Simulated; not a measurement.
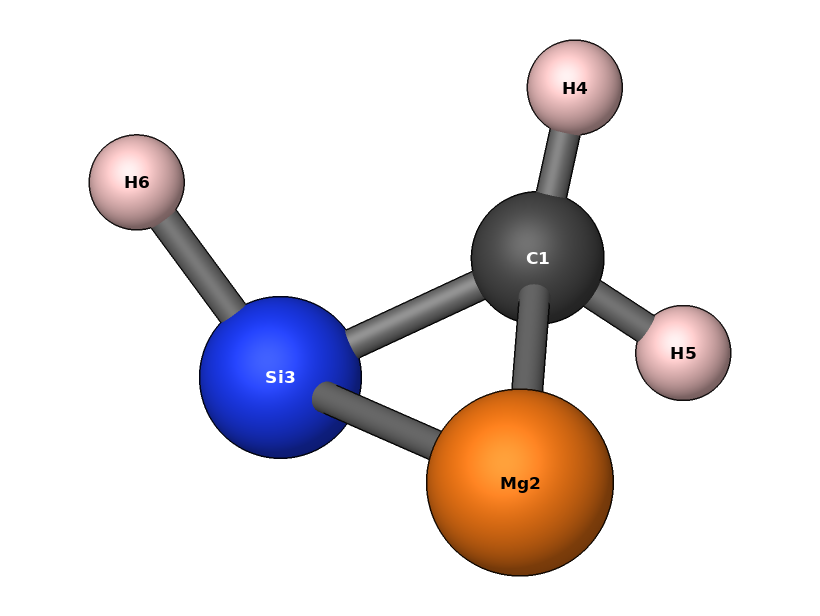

The questions are on Mulliken charges. The species is neutral and a spin doublet. Computed geometry: PBE0-D4/def2-TZVP optimisation. No frequency run is at hand to confirm it as a minimum. Level of theory: UKS PBE0-D4/def2-TZVP.

Give the Mulliken charges atom by atom.

| atom | value (e) |
| --- | --- |
| C1 | −0.48 |
| Mg2 | 0.31 |
| Si3 | −0.08 |
| H4 | 0.15 |
| H5 | 0.14 |
| H6 | −0.04 |

Mulliken values depend strongly on the basis set and can even reverse the polarity of a bond.

Run time: the PBE0-D4/def2-TZVP relaxation behind this (6 atoms in its input) took 43 s of wall time on 2 threads of Arm Neoverse V1. The host was shared with other jobs. The program was a development build.
